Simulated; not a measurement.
# Bridging oxygens in SiO₂ glass

A SiO₂ glass at 2.20 g/cm³. The cell comes from a melt at 5000 K, run with the potential of Vashishta and co-workers (1990) and cooled to 300 K at 50 K/ps. After that the atoms were relaxed with PBE in the fixed cell. At this density PBE finds a pressure of −2.1 GPa: the cell would rather shrink.

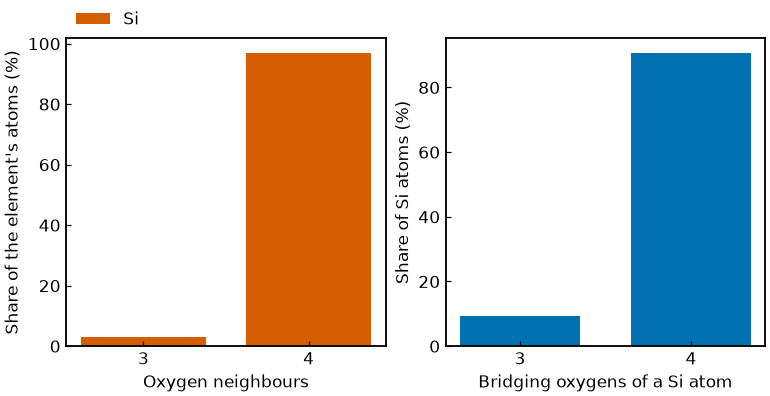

Of the 32 Si atoms 31 have four oxygen neighbours and 1 has three. An oxygen bridges where it is bound to two or more Si atoms: 62 of the 64 oxygens do, 2 hang on one such atom. On average a Si atom has 3.91 bridging oxygens. Neighbouring units (each a Si atom with its oxygens) share one corner each, never an edge.

Unless a measurement is named, the values are calculated.

Run time: 100 s on 4 threads of Arm Neoverse V1, shared host (relaxation of atoms, PBE, SiO2, 96 atoms, k-mesh 1×1×1, cutoff 420 eV).
